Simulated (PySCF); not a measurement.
C$_{2}$H$_{3}$AlO: single-point calculation

The run: single-point calculation of C$_{2}$H$_{3}$AlO. Method and program: RKS PBE0-D4/def2-TZVPP, density fitting (PySCF 2.14.0).

The geometry comes from this level: PBE0-D4/def2-TZVP.

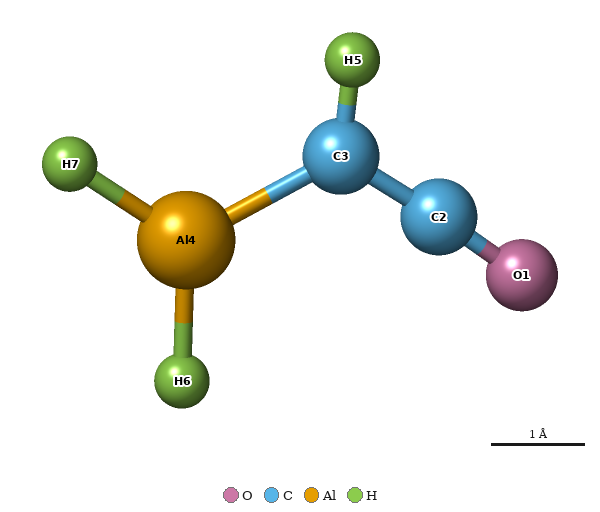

Fig. 1: The structure as given in the input (ball-and-stick view, seen at a tilt; atoms are numbered from 1 in the order of the input). Sticks mark near contacts. Bond lengths as drawn: Al–C 1.91 Å, Al–H 1.58 Å, C–C 1.31 Å, C–H 1.08 Å and C–O 1.16 Å.

## Input file
```python
import json, numpy as np
from pyscf import gto, scf, dft, mp, cc
EV, BOHR = 27.211386245988, 0.529177210903
mol = gto.M(atom="""
O -0.542743 -1.947037 1.632065
C 0.023393 -1.280417 0.877477
C 0.606953 -0.481113 0.021101
Al -0.328598 1.071153 -0.590768
H 1.607675 -0.739323 -0.306333
H -1.785844 1.335051 -0.035462
H 0.405711 2.015704 -1.625139
""", basis="def2-tzvpp", charge=0, spin=0, max_memory=4335, verbose=0)
def mean_field(mol, dm=None):
    mf = dft.RKS(mol, xc="pbe0").density_fit()
    mf.conv_tol = 1e-9; mf.grids.level = 4
    mf.kernel(dm0=dm)
    if not mf.converged: mf = mf.newton().run(mf.mo_coeff, mf.mo_occ)
    assert mf.converged
    return mf
def d4(mol):
    from pyscf.dispersion.dftd4 import DFTD4Dispersion
    real = gto.M(atom=[(mol.atom_pure_symbol(i), mol.atom_coord(i)) for i in range(7)], unit='B', charge=mol.charge, spin=None, basis='def2-svp', verbose=0)
    r = DFTD4Dispersion(real, xc="pbe0", atm=True).get_dispersion(grad=True); return r["energy"], r["gradient"]
def energy_and_gradient(mol, dm=None):
    mf = mean_field(mol, dm); e, g = d4(mol)
    return mf, (mf.e_tot + e) * EV, (mf.nuc_grad_method().kernel()[:7] + g) * EV / BOHR
out = {}
mf = mean_field(mol); e = d4(mol)[0]
out.update(energy=(mf.e_tot + e) * EV, converged=True, dispersion=e * EV)
out['s2'] = mf.spin_square()[0]; out['nelec'] = mol.nelec
print(f"Total energy {out['energy']:.6f} eV, <S^2> {out['s2']:.4f}")
json.dump(out, open("out.json", "w"), default=float)
```

Command:
```bash
OMP_NUM_THREADS=2 python run.py
```

## The program's output
```
Total energy -10760.029341 eV, <S^2> 0.0000
```

## Key numbers

```json
{"quantity": "outcome", "value": "converged"}
{"quantity": "total energy", "value": "−10760.0293 eV"}
{"quantity": "dispersion energy", "value": "−0.0990 eV"}
{"quantity": "hardware", "value": "2 threads of Arm Neoverse V1, 23 GiB of memory available, shared host"}
{"quantity": "wall time", "value": "15 s (CPU time 27 s)"}
{"quantity": "peak memory", "value": "0.65 GiB"}
```
